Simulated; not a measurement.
# H$_{5}$NOSi···SiH$_{4}$: what the fields show

Input

```
crystal:
  periodic: [false, false, false]
  atoms:
    - { symbol: Si, position_ang: [-0.405547, -1.303066, -0.110467] }
    - { symbol: O, position_ang: [-1.855579, -0.442415, 0.274153] }
    - { symbol: H, position_ang: [-0.94726, -2.444436, -0.918136] }
    - { symbol: H, position_ang: [0.596584, -0.556474, -0.94059] }
    - { symbol: "N", position_ang: [0.436217, -1.704548, 1.35252] }
    - { symbol: H, position_ang: [-0.716896, 1.47958, -0.172667] }
    - { symbol: Si, position_ang: [0.458383, 2.052398, -0.799449] }
    - { symbol: H, position_ang: [-1.68604, 0.181337, 1.010083] }
    - { symbol: H, position_ang: [0.054835, -2.407682, 1.99075] }
    - { symbol: H, position_ang: [1.45591, -1.67223, 1.386911] }
    - { symbol: H, position_ang: [1.698182, 1.725294, -0.016371] }
    - { symbol: H, position_ang: [0.593142, 1.542947, -2.201587] }
    - { symbol: H, position_ang: [0.318268, 3.549296, -0.85505] }
magnetization:
  spin_polarized: true
basis:
  gaussian: { orbitals: "6-31G*" }
hamiltonian:
  xc: pbe
relax:
  f_tol: 0.03
  max_steps: 50
output:
  orbitals: {}
```

Launched as:

```sh
dft run input.yaml --threads 2 --pin off --max-ram 3072MiB --backend cpu --events-out ev --progress --plain --runs-dir out
```

The fields are those of the run's last geometry, not of the input's.

Theory: UKS PBE/6-31G* in the program.

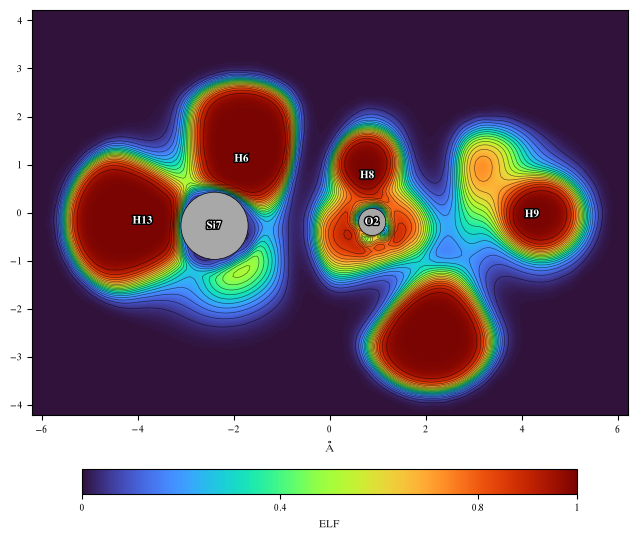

Figure 1. Electron localisation function on the plane of atoms H6, Si7 and H13. Grey discs cover the atomic cores.

Question: What do the fields say about this system?

Answer: The section cuts through O, H and Si sites. Si7···O2 (3.28 Å): the ELF dips to about 0 between them: a non-bonded, intermolecular contact. O–H (0.98 Å): the ELF climbs to about 1 towards the hydrogen, as it does in any bond to H: a covalent bond by its length. Si–H (1.50 Å): the ELF climbs to about 1 towards the hydrogen.

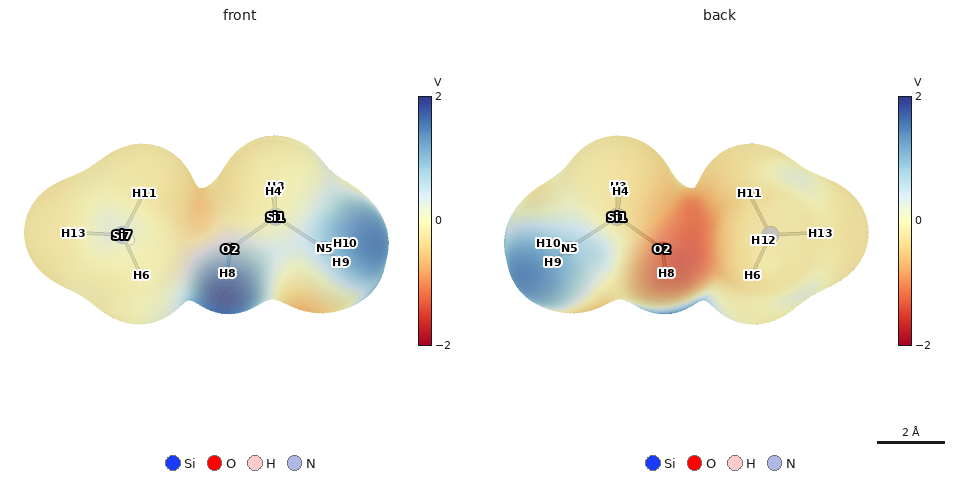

Figure 2. The molecular electrostatic potential painted on the density surface at 0.001 e/bohr³, seen from the front and from behind; the colour scale runs from red (negative) to blue (positive).

Question: Describe the electrostatic potential map.

Answer: The most negative region (about −1.4 V) lies over O2, the most positive (about +1.8 V) over H8. O2 is a likely acceptor of a hydrogen bond.

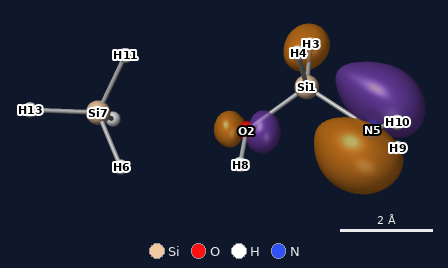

Figure 3. The HOMO at ±0.15 Å⁻³ᐟ² (orange and purple are the two phases), seen across its widest extent.

Question: Describe this orbital and give its energy.

Answer: It lies mainly on N5 (about 65 %); largely a lone pair of N5. Its energy is −5.90 eV.

Time and hardware: the PBE/6-31G* relaxation behind this (13 atoms in its input) took 88 s of wall time on 2 threads of AMD EPYC 9R14 (Zen 4), with a peak memory of 0.19 GiB. The host was shared with other jobs. The program was a development build.
